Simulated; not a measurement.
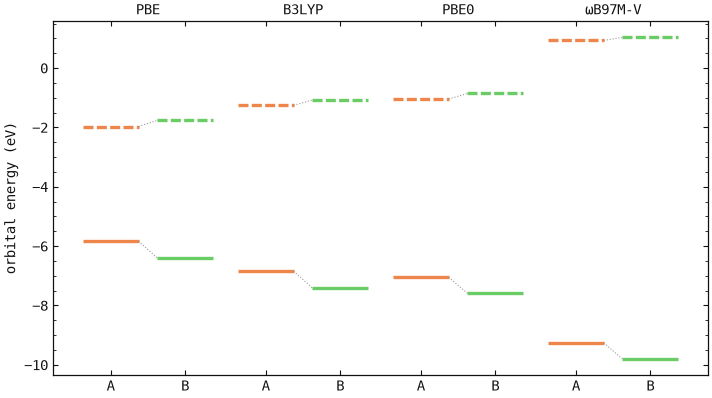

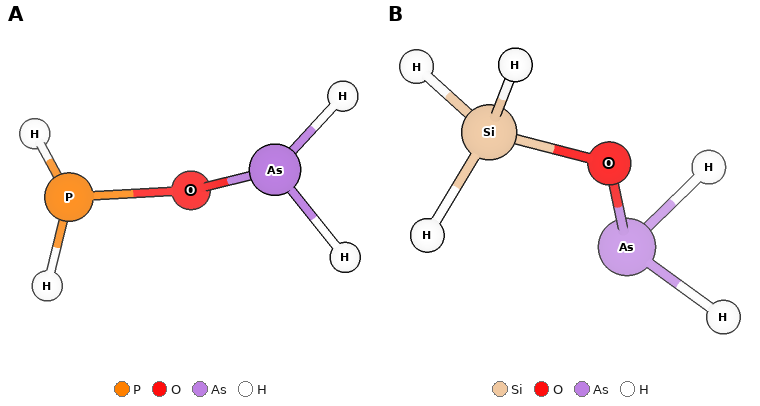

One change: A, AsPH₄O (SMILES PO[AsH2]), becomes B, SiAsH₅O (SMILES [SiH3]O[AsH2]). PH₂ on O is replaced by SiH₃. HOMO (solid) and LUMO (dashed) computed in def2-TZVPP at PBE0-D4/def2-TZVP geometries, both minima by their frequencies, gas phase. Empty levels above zero depend strongly on the basis.

> What does the change do to HOMO and LUMO?

PBE: the HOMO falls by 0.55 eV, the LUMO rises by 0.21 eV, and the separation goes from 3.87 to 4.63 eV. B3LYP: the HOMO falls by 0.56 eV, the LUMO rises by 0.18 eV, and the separation goes from 5.59 to 6.33 eV. PBE0: the HOMO falls by 0.54 eV, the LUMO rises by 0.19 eV, and the separation goes from 6.01 to 6.73 eV. ωB97M-V: the HOMO falls by 0.54 eV, the LUMO rises by 0.10 eV, and the separation goes from 10.20 to 10.84 eV.

> Do the functionals agree on the effect?

They agree on the direction for both levels; the HOMO shift lies between −0.56 and −0.54 eV and the LUMO shift between 0.10 and 0.21 eV, while the separations themselves differ by up to 6.3 eV between functionals.
